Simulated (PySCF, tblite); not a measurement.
# C2H6Si2: bond homolysis

What do calculations give for the bond homolysis of C2H6Si2 (`[SiH3]C#C[SiH3]`)?

Computed with tblite 0.8.0 and PySCF 2.14.0 and routines of our own; the level stands in each step. Atoms count from 0.

## 1. The starting structure

10 atoms, charge 0, multiplicity 1; geometry from: start built from the parent or by distance geometry.

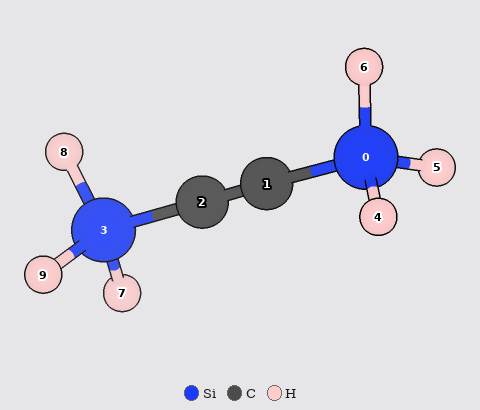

The starting geometry (silicon blue, carbon dark grey, hydrogen pink).

## 2. Geometry optimisation with GFN2-xTB

The job: settings as JSON, then the geometry in Å.

```
{"job": {"kind": "relax", "xc": "GFN2-xTB", "basis": "xTB"}, "charge": 0, "multiplicity": 1}
Si     2.415700    -0.402200     0.238300
C      0.589800    -0.062200     0.239000
C     -0.582100     0.117300     0.276000
Si    -2.401000     0.422500     0.283300
H      2.721200    -1.709200     0.873000
H      2.823000    -0.438000    -1.160600
H      3.121800     0.720000     0.866400
H     -3.020200    -0.132500    -0.922500
H     -2.647900     1.845500     0.455300
H     -3.002500    -0.351800     1.435400
```

Started as:

```
$ OMP_NUM_THREADS=1 python redox_run.py task.json out
```

One launch serves the whole session: the jobs run in the order shown.

The program printed:

```text
step      E/eV     max force
  0    -291.80638    2.962
  1    -291.69827    5.519
  2    -291.86550    0.590
  3    -291.87210    0.182
  4    -291.87549    0.213
  5    -291.87966    0.238
  6    -291.88430    0.272
  7    -291.88699    0.139
  8    -291.88765    0.055
  9    -291.88785    0.042
 10    -291.88803    0.044
 11    -291.88829    0.054
 12    -291.88853    0.042
 13    -291.88868    0.029
 14    -291.88877    0.024
 15    -291.88881    0.014
 16    -291.88883    0.011
 17    -291.88885    0.013
 18    -291.88887    0.016
 19    -291.88890    0.017
 20    -291.88893    0.014
 21    -291.88896    0.012
 22    -291.88897    0.009
```

Along the way: (the energy doesn't fall at every step)

```
step  energy from step 0 (eV)  largest force (eV/Å)
   0                   0.0000                2.9624
   1                   0.1081                5.5187
   2                  -0.0591                0.5900
   3                  -0.0657                0.1819
   4                  -0.0691                0.2132
   5                  -0.0733                0.2381
   6                  -0.0779                0.2718
   7                  -0.0806                0.1385
   8                  -0.0813                0.0548
   9                  -0.0815                0.0423
  10                  -0.0817                0.0445
  11                  -0.0819                0.0536
  12                  -0.0822                0.0422
  13                  -0.0823                0.0291
  14                  -0.0824                0.0242
  15                  -0.0824                0.0137
  16                  -0.0824                0.0108
  17                  -0.0825                0.0126
  18                  -0.0825                0.0156
  19                  -0.0825                0.0172
  20                  -0.0826                0.0142
  21                  -0.0826                0.0124
  22                  -0.0826                0.0087
```

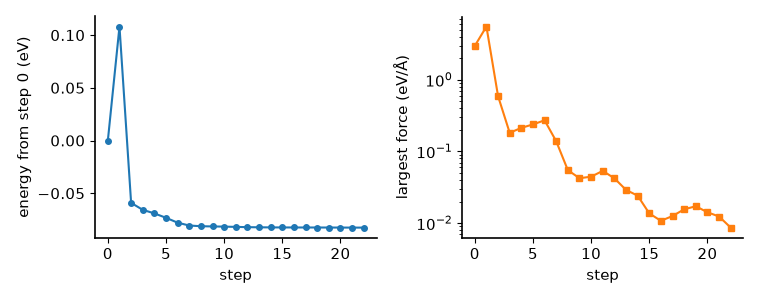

Energy and largest force along the relaxation.

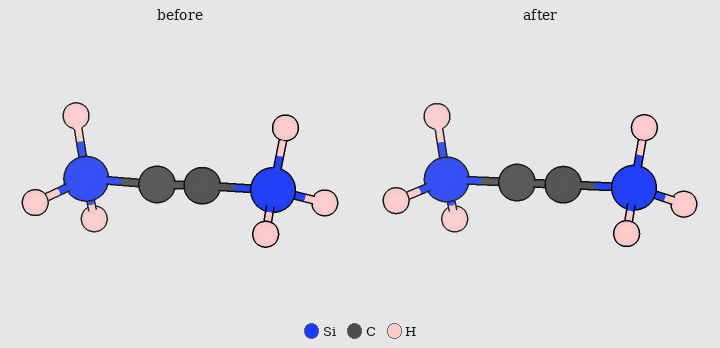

The geometry before (left) and after (right).

Close pairs (by a distance rule), those that changed most:

```
  bond  before (Å)  after (Å)  change (Å)
Si3–H9       1.513      1.466      -0.047
 C1–C2       1.186      1.211      +0.025
Si0–H4       1.485      1.466      -0.019
Si3–H8       1.454      1.466      +0.012
Si0–C1       1.857      1.849      -0.009
Si0–H5       1.457      1.466      +0.008
C2–Si3       1.844      1.849      +0.005
Si0–H6       1.467      1.466      -0.001
```

The end geometry stands in the next job.

## 3. Vibrational analysis with GFN2-xTB

The job: settings as JSON, then the geometry in Å.

```
{"job": {"kind": "ir", "xc": "GFN2-xTB", "basis": "xTB"}, "charge": 0, "multiplicity": 1}
Si     2.423737    -0.394023     0.207211
C      0.600806    -0.089917     0.253639
C     -0.594600     0.104803     0.276510
Si    -2.420149     0.395734     0.310711
H      2.692951    -1.667642     0.880679
H      2.839701    -0.452057    -1.196930
H      3.097573     0.708835     0.898354
H     -2.985839    -0.103179    -0.946424
H     -2.656041     1.836387     0.445099
H     -2.980374    -0.329633     1.454859
```

The program printed:

```text
mode    cm-1     km/mol
  1      28.6      0.00
  2     115.5      1.76
  3     115.8      1.78
  4     255.3      0.00
  5     255.5      0.00
  6     442.1      0.00
  7     526.5      1.18
  8     527.7      0.49
  9     544.1    171.42
 10     545.3    172.17
 11     766.6   1017.90
 12     783.1      3.48
 13     784.7      0.55
 14     788.3    348.06
 15     789.9    346.22
 16     806.4      0.15
 17     876.0    317.66
 18    2237.0    120.42
 19    2237.5    114.48
 20    2241.8    726.98
 21    2242.3    730.54
 22    2243.8      6.15
 23    2250.7    245.79
 24    2256.8     17.91
ZPE 147.508  H(298)-E 170.211  G(298)-E 70.652 kJ/mol  S 333.92 J/(mol K)
```

Which atoms move in the most intense modes:

```
cm⁻¹  km/mol                                 atoms
 545   172.2    H9 23 %, H5 22 %, H4 17 %, H7 16 %
 767  1017.9    H4 16 %, H5 16 %, H9 16 %, H6 16 %
 788   348.1    H9 34 %, H4 20 %, H5 18 %, H7 12 %
 790   346.2    H6 28 %, H8 26 %, H7 21 %, H5 11 %
 876   317.7  C2 35 %, C1 35 %, Si0 15 %, Si3 15 %
2242   727.0             H6 52 %, H4 16 %, H5 12 %
2242   730.5                      H5 41 %, H4 39 %
2251   245.8             H8 24 %, H9 23 %, H7 22 %
```

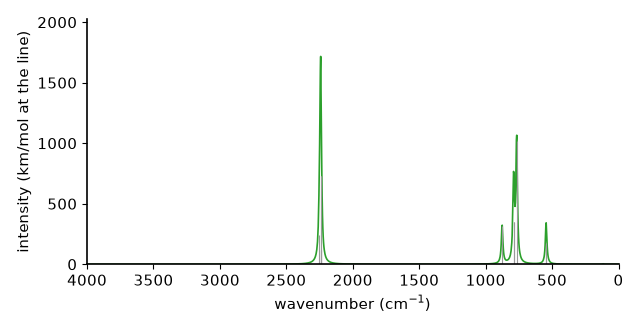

The infrared spectrum from these modes, unscaled. Lines are broadened to a width of 14 cm⁻¹ (Lorentzian).

## 4. Geometry optimisation at PBE0-D3(BJ)/def2-SVP

The job, as its differences from that of step 3:

```diff
@@ -1,2 +1,2 @@
-{"job": {"kind": "ir", "xc": "GFN2-xTB", "basis": "xTB"}, "charge": 0, "multiplicity": 1}
+{"job": {"xc": "PBE0", "basis": "def2-SVP", "d3": "d3bj", "grid": 1, "kind": "geom"}, "charge": 0, "multiplicity": 1}
 Si     2.423737    -0.394023     0.207211
```

The program printed:

```text
step   0  E = -658.15508605  max force = 0.030011
step   1  E = -658.15709289  max force = 0.001081
step   2  E = -658.15711115  max force = 0.000197
step   3  E = -658.15711145  max force = 0.000066
optimisation converged
```

Wall time 11 s (1 thread of Arm Neoverse V1, shared host).

The steps of the relaxation:

```
step  energy from step 0 (eV)  largest force component (eV/Å)
   0                   0.0000                          1.5432
   1                  -0.0546                          0.0556
   2                  -0.0551                          0.0101
   3                  -0.0551                          0.0034
```

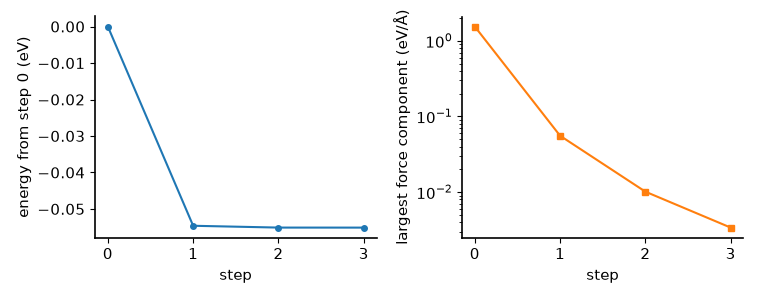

Energy and largest force along the relaxation.

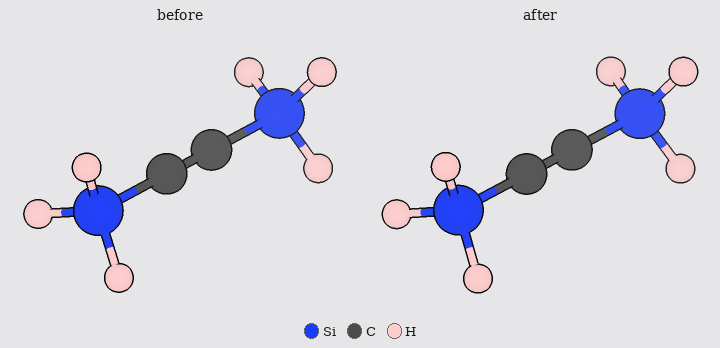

The geometry before (left) and after (right).

Distances of close pairs at the start and the end, largest changes first:

```csv
bond,before (Å),after (Å),change (Å)
Si0–H5,1.466,1.491,+0.026
Si0–H6,1.466,1.491,+0.026
Si0–H4,1.466,1.491,+0.026
Si3–H9,1.466,1.491,+0.025
Si3–H8,1.466,1.491,+0.025
Si3–H7,1.466,1.491,+0.025
C2–Si3,1.849,1.836,-0.013
Si0–C1,1.849,1.836,-0.013
```

The final coordinates are the input of the step that follows.

```csv
at the end point,value
point group (found at 0.08 Å tolerance),D3
"rotational constants (GHz, main isotopes)","42.221, 1.255, 1.255"
dipole moment (D),0.00
```

## 5. Harmonic vibrations (C2H6Si2): PBE0-D3(BJ)/def2-SVP

The job: settings as JSON, then the geometry in Å.

```
{"job": {"xc": "PBE0", "basis": "def2-SVP", "d3": "d3bj", "grid": 2, "kind": "hessian"}, "charge": 0, "multiplicity": 1}
Si     2.417511    -0.392560     0.218742
C      0.606177    -0.096600     0.249080
C     -0.602081     0.100214     0.269545
Si    -2.413605     0.395293     0.297234
H      2.720184    -1.680301     0.907489
H      2.883646    -0.461077    -1.196312
H      3.113310     0.724812     0.919837
H     -3.015790    -0.106220    -0.971672
H     -2.674808     1.857534     0.430824
H     -3.015113    -0.327093     1.455079
```

The program printed:

```text
coarse grid: 9144 points
cycle   1  E = -658.0468867950  dE = -3.205e-03  |g| = 2.981e-01  |ddm| = 3.130e+00
cycle   2  E = -658.0454383005  dE =  1.448e-03  |g| = 2.915e-01  |ddm| = 6.806e-01
cycle   3  E = -658.0719121846  dE = -2.647e-02  |g| = 2.630e-02  |ddm| = 3.658e-01
cycle   4  E = -658.0721583046  dE = -2.461e-04  |g| = 5.692e-03  |ddm| = 3.964e-02
cycle   5  E = -658.0721701741  dE = -1.187e-05  |g| = 6.556e-04  |ddm| = 9.321e-03
cycle   6  E = -658.0721703403  dE = -1.662e-07  |g| = 1.994e-04  |ddm| = 1.353e-03
final grid: 78504 points
cycle   7  E = -658.1570971574  dE = -5.419e-06  |g| = 2.482e-03  |ddm| = 1.743e-02
cycle   8  E = -658.1570966165  dE =  5.410e-07  |g| = 2.841e-03  |ddm| = 6.002e-03
cycle   9  E = -658.1570991650  dE = -2.549e-06  |g| = 5.845e-04  |ddm| = 3.256e-03
cycle  10  E = -658.1570992527  dE = -8.771e-08  |g| = 1.182e-04  |ddm| = 5.201e-04
cycle  11  E = -658.1570992565  dE = -3.727e-09  |g| = 7.905e-06  |ddm| = 1.114e-04
cycle  12  E = -658.1570992565  dE = -2.115e-11  |g| = 2.704e-06  |ddm| = 2.284e-05
converged SCF energy = -658.1570992565

mode    cm-1
  1     -10.3
  2     110.5
  3     110.6
  4     322.1
  5     322.1
  6     419.7
  7     673.5
  8     673.6
  9     684.9
 10     684.9
 11     825.1
 12     905.5
 13     938.8
 14     938.8
 15     939.6
 16     939.6
 17     941.8
 18    2243.1
 19    2245.0
 20    2250.3
 21    2250.4
 22    2250.8
 23    2250.9
 24    2253.6
ZPE 156.624  H(298)-E 177.752  G(298)-E 79.584 kJ/mol  S 329.26 J/(mol K)
```

Run time: 1.7 min. Hardware: 1 thread of Arm Neoverse V1, shared host; peak memory 1.4 GiB.

Zero-point energy 156.62 kJ/mol (xTB gave 147.51). The log holds an imaginary mode, so this geometry is no minimum and the value is not that of one.

## 6. Single point (C₂H₆Si₂): M06-2X/def2-TZVP

Geometry: PBE0-D3(BJ)/def2-SVP.

The job, as its differences from that of step 5:

```diff
@@ -1,2 +1,2 @@
-{"job": {"xc": "PBE0", "basis": "def2-SVP", "d3": "d3bj", "grid": 2, "kind": "hessian"}, "charge": 0, "multiplicity": 1}
+{"job": {"kind": "sp", "xc": "M06-2X", "basis": "def2-TZVP", "grid": 3}, "charge": 0, "multiplicity": 1}
 Si     2.417511    -0.392560     0.218742
```

The program printed:

```text
coarse grid: 38016 points
cycle   1  E = -658.6801675124  dE =  6.637e-02  |g| = 3.151e-01  |ddm| = 2.708e+00
cycle   2  E = -658.6938391985  dE = -1.367e-02  |g| = 2.273e-01  |ddm| = 4.177e-01
cycle   3  E = -658.7074223722  dE = -1.358e-02  |g| = 3.762e-02  |ddm| = 3.017e-01
cycle   4  E = -658.7078547368  dE = -4.324e-04  |g| = 9.105e-03  |ddm| = 8.296e-02
cycle   5  E = -658.7078749520  dE = -2.022e-05  |g| = 1.180e-03  |ddm| = 1.216e-02
cycle   6  E = -658.7078755408  dE = -5.887e-07  |g| = 2.576e-04  |ddm| = 2.287e-03
final grid: 125448 points
cycle   7  E = -658.7075481114  dE = -1.093e-05  |g| = 1.903e-03  |ddm| = 3.076e-02
cycle   8  E = -658.7075484788  dE = -3.674e-07  |g| = 9.965e-04  |ddm| = 3.863e-03
cycle   9  E = -658.7075485615  dE = -8.275e-08  |g| = 5.615e-04  |ddm| = 1.115e-03
cycle  10  E = -658.7075486378  dE = -7.624e-08  |g| = 1.119e-04  |ddm| = 3.441e-04
cycle  11  E = -658.7075486418  dE = -3.996e-09  |g| = 1.230e-05  |ddm| = 1.601e-04
converged SCF energy = -658.7075486418
```

Run time: 17 s. Hardware: 1 thread of Arm Neoverse V1, shared host; peak memory 0.82 GiB.

Orbitals, density, ELF and potential are computed afterwards from the orbital file.

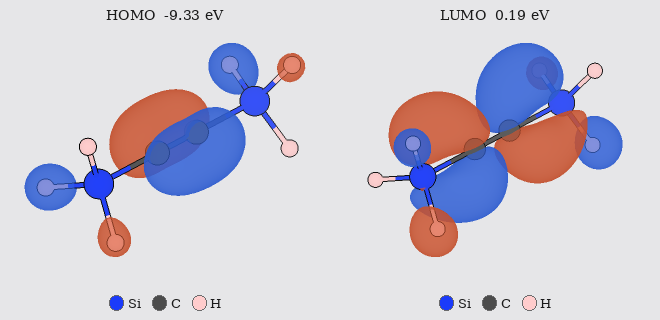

Frontier orbitals at M06-2X/def2-TZVP; each surface holds 70 % of the orbital's density, blue and red mark the sign.

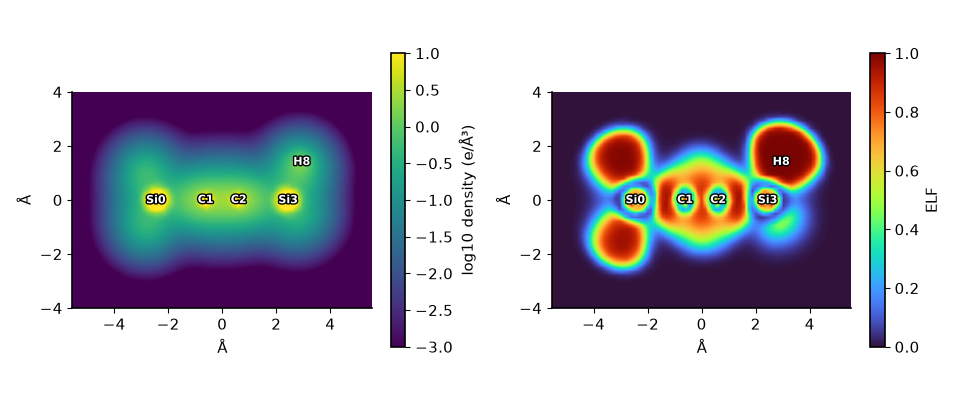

Density (left) and ELF (right) in a plane through or near 5 of the atoms.

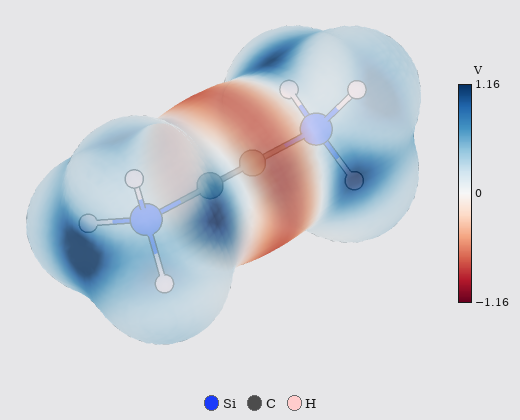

The potential that a unit positive charge feels on the 0.002 e/bohr³ surface, from -0.67 V near C2 to 1.16 V near H4.

## 7. Optimising the geometry with GFN2-xTB

This step treats C2H5Si2 radical, labelled `[SiH2]C#C[SiH3]` (the label fixes atoms and charge, not where charge and spin sit).

The job: settings as JSON, then the geometry in Å.

```
{"job": {"kind": "relax", "xc": "GFN2-xTB", "basis": "xTB"}, "charge": 0, "multiplicity": 2}
Si     2.433800    -0.398700     0.213500
C      0.595400    -0.087900     0.226100
C     -0.584600     0.092600     0.272700
Si    -2.416100     0.409900     0.276600
H      2.880400    -0.464900    -1.185000
H      3.102300     0.723100     0.911100
H     -3.015400    -0.100400    -0.982700
H     -2.663400     1.866500     0.435800
H     -3.006100    -0.333900     1.453900
```

The program printed:

```text
step      E/eV     max force
  0    -276.29105    2.990
  1    -276.22521    4.757
  2    -276.36466    0.736
  3    -276.38362    0.606
  4    -276.40443    0.825
  5    -276.41919    0.543
  6    -276.42839    0.284
  7    -276.43654    0.305
  8    -276.44716    0.507
  9    -276.45653    0.463
 10    -276.46182    0.219
 11    -276.46468    0.170
 12    -276.46693    0.174
 13    -276.47083    0.229
 14    -276.47560    0.194
 15    -276.47779    0.107
 16    -276.47829    0.077
 17    -276.47879    0.070
 18    -276.47959    0.102
 19    -276.48109    0.168
 20    -276.48225    0.157
 21    -276.48297    0.074
 22    -276.48331    0.057
 23    -276.48352    0.049
 24    -276.48400    0.090
 25    -276.48464    0.110
 26    -276.48529    0.082
 27    -276.48567    0.073
 28    -276.48593    0.055
 29    -276.48625    0.072
 30    -276.48685    0.124
 31    -276.48793    0.168
 32    -276.48926    0.157
 33    -276.48999    0.083
 34    -276.49017    0.029
 35    -276.49023    0.021
 36    -276.49028    0.023
 37    -276.49035    0.028
 38    -276.49043    0.027
 39    -276.49049    0.017
 40    -276.49051    0.010
 41    -276.49052    0.010
```

The steps of the relaxation: (not every step is listed) (the energy doesn't fall at every step)

```
step  energy from step 0 (eV)  largest force (eV/Å)
   0                   0.0000                2.9902
   1                   0.0658                4.7566
   2                  -0.0736                0.7363
   3                  -0.0926                0.6063
   4                  -0.1134                0.8247
   5                  -0.1281                0.5429
   6                  -0.1373                0.2839
   7                  -0.1455                0.3054
   8                  -0.1561                0.5073
  10                  -0.1708                0.2191
  12                  -0.1759                0.1741
  14                  -0.1846                0.1944
  16                  -0.1872                0.0773
  18                  -0.1885                0.1017
  20                  -0.1912                0.1568
  22                  -0.1923                0.0574
  24                  -0.1929                0.0903
  26                  -0.1942                0.0819
  28                  -0.1949                0.0551
  30                  -0.1958                0.1237
  32                  -0.1982                0.1570
  34                  -0.1991                0.0289
  36                  -0.1992                0.0228
  37                  -0.1993                0.0285
  38                  -0.1994                0.0269
  39                  -0.1994                0.0168
  40                  -0.1995                0.0102
  41                  -0.1995                0.0097
```

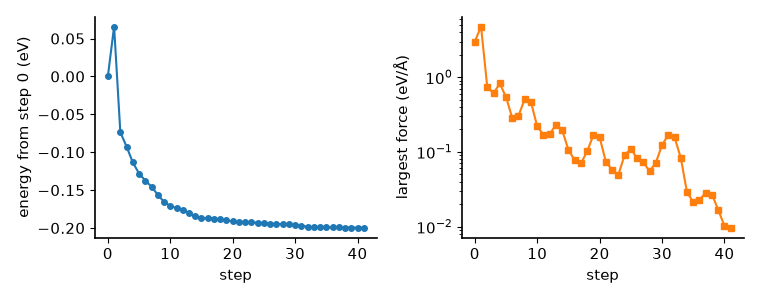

Energy and force, step by step.

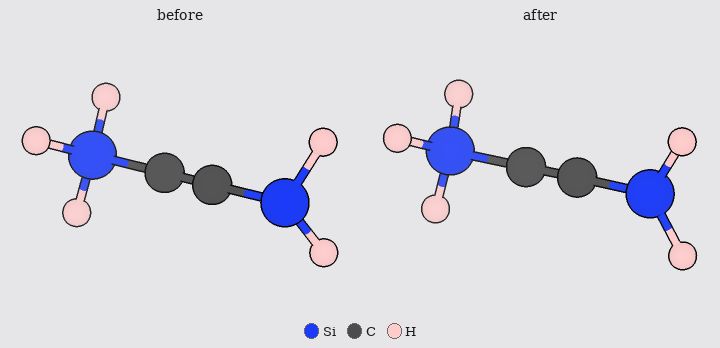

The geometry before (left) and after (right).

Close pairs (by a distance rule), those that changed most:

| bond | before (Å) | after (Å) | change (Å) |
| --- | --- | --- | --- |
| Si0–C1 | 1.865 | 1.794 | -0.070 |
| Si3–H8 | 1.512 | 1.469 | -0.043 |
| Si0–H5 | 1.481 | 1.448 | -0.032 |
| C1–C2 | 1.195 | 1.225 | +0.031 |
| C2–Si3 | 1.859 | 1.835 | -0.023 |
| Si0–H4 | 1.470 | 1.448 | -0.021 |
| Si3–H6 | 1.485 | 1.466 | -0.019 |
| Si3–H7 | 1.486 | 1.469 | -0.017 |

The final coordinates are the input of the step that follows.

## 8. Infrared spectrum with GFN2-xTB

The job: settings as JSON, then the geometry in Å.

```
{"job": {"kind": "ir", "xc": "GFN2-xTB", "basis": "xTB"}, "charge": 0, "multiplicity": 2}
Si     2.373749    -0.105952     0.052194
C      0.593810     0.107594     0.128797
C     -0.624651     0.210754     0.207049
Si    -2.448509     0.390517     0.307980
H      2.984827    -0.712219    -1.112393
H      3.219328     0.512135     1.052445
H     -3.010637    -0.138231    -0.938533
H     -2.797448     1.808244     0.468075
H     -2.964100    -0.366552     1.456384
```

The program printed:

```text
mode    cm-1     km/mol
  1      15.2      0.24
  2      91.6      5.31
  3     117.5      3.32
  4     121.7      6.35
  5     247.5      0.39
  6     261.8      1.52
  7     470.4     74.88
  8     477.8      5.24
  9     512.4     75.04
 10     542.0    126.12
 11     745.2    319.33
 12     778.9    176.32
 13     793.3    404.37
 14     805.3    324.46
 15     966.0    159.21
 16    2098.6    449.37
 17    2196.1    437.71
 18    2214.0    386.73
 19    2237.8    246.45
 20    2394.0    142.71
 21    2395.2    408.84
ZPE 122.512  H(298)-E 146.331  G(298)-E 37.543 kJ/mol  S 364.88 J/(mol K)
```

Which atoms move in the most intense modes:

| cm⁻¹ | km/mol | atoms |
| --- | --- | --- |
| 745 | 319.3 | H5 45 %, H4 45 % |
| 793 | 404.4 | H6 36 %, H8 30 %, H7 21 % |
| 805 | 324.5 | H8 48 %, H7 46 % |
| 2099 | 449.4 | C2 50 %, C1 49 % |
| 2196 | 437.7 | H8 54 %, H7 42 % |
| 2214 | 386.7 | H7 48 %, H8 35 %, H6 13 % |
| 2238 | 246.4 | H6 83 % |
| 2395 | 408.8 | H4 84 %, H5 12 % |

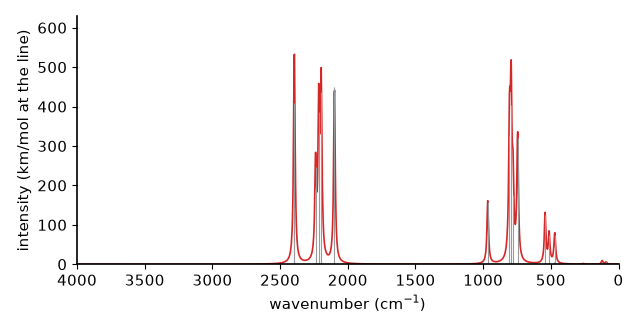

The infrared spectrum from these modes, unscaled. Lines are broadened to a width of 14 cm⁻¹ (Lorentzian).

(Continued in part 2 of 4.)
